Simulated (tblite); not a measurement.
**C2H7N3Si2: relaxed scan**

System: C2H7N3Si2, SMILES N#C[Si@@H]1CN[SiH2]N1.
Method: GFN2-xTB relaxed scan under a harmonic restraint, gas phase (tblite 0.8.0).

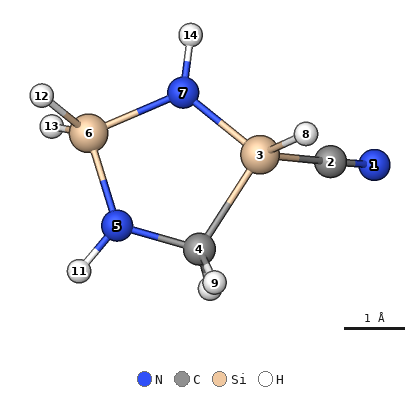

*The input geometry (ball-and-stick view, seen at a tilt; atoms are numbered from 1 in the order of the input).*

## Input file
```
{"job": {"xc": "GFN2-xTB", "basis": "xTB", "coordinate": [["t", [13, 5, 2, 6], 0.3333333333333333], ["t", [5, 2, 13, 6], 0.3333333333333333], ["t", [2, 13, 5, 6], 0.3333333333333333]], "kind": "drive"}, "charge": 0, "multiplicity": 1}
N      3.597269    -1.048178    -0.077586
C      2.537265    -0.796914     0.276786
Si     0.818716    -0.375907     0.889279
C     -0.497802    -1.266955    -0.162563
N     -1.449565    -0.259834    -0.587662
Si    -1.050652     1.401126    -0.523419
N      0.385797     1.222993     0.452810
H      0.777424    -0.670523     2.325214
H     -1.018639    -2.038798     0.412818
H     -0.045816    -1.771190    -1.025992
H     -2.177871    -0.612048    -1.186833
H     -2.086205     2.141748     0.199705
H     -0.677363     2.043317    -1.789290
H      0.886765     2.030689     0.774566
```

The first line tells a small driver script what to run in tblite; the rest is the geometry in Å.

Hardware: 1 CPU thread, shared host.

Command:
```bash
OMP_NUM_THREADS=1 python <driver script> task.json out
```

## Log
```
point  coordinate     E/eV
  0     -1.500     -546.49821
  1     -1.000     -546.49806
  2     -0.500     -546.49780
  3     -0.000     -546.49767
  4      0.500     -546.49744
  5      0.900     -546.49708
  6      1.400     -546.49693
  7      1.900     -546.49662
```

## Summary

| quantity | value |
| --- | --- |
| outcome | converged |
| peak memory | 0.19 GiB |

The tblite run behind this (14 atoms in its input) took 0.35 s on one thread of Intel Xeon Platinum 8581C. The machine was shared, so the time is rough.
